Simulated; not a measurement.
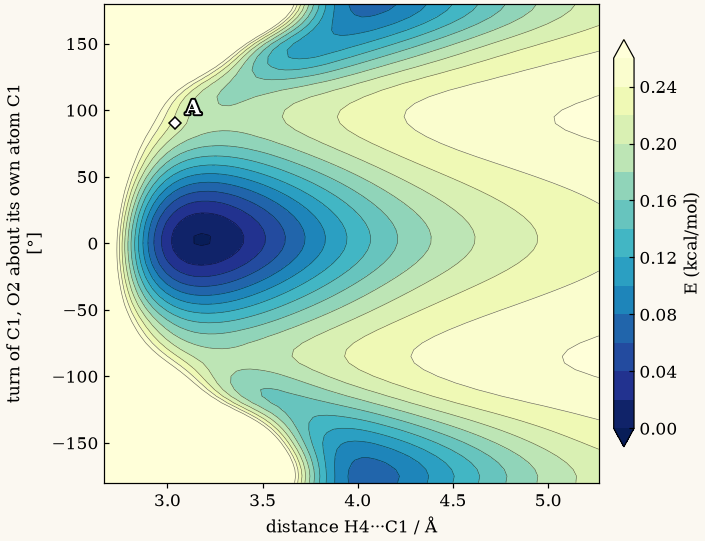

The pair CO···H₂. The turn is about an axis along (0.75, 0.65, 0.11) in the frame of the relaxed pair, normal to the line between the partners. The first coordinate is: distance H4···C1; the second: turn of C1, O2 about its own atom C1. The scan uses a 13 × 12 grid. Points are written as (first, second). Energies: kcal/mol, counted from the lowest grid point. The calculation used RKS wB97X-V/def2-TZVPD.

The picture shows filled contours, one colour for all values above the top of the scale, the point A. Between grid points the surface is interpolated.

### Is A at rest? If not, where is it pushed?

A, at (3.039 Å, 90°), is not a stationary point. The computed force is 0.29 kcal/mol for each Å towards larger values of distance H4···C1 and 0.0016 kcal/mol for each degree towards smaller values of the second coordinate.

Run time: the run behind this (4 atoms in its input) took 11 min (wall time) on one thread of Arm Neoverse V1. The host was shared, and the program was a development build.
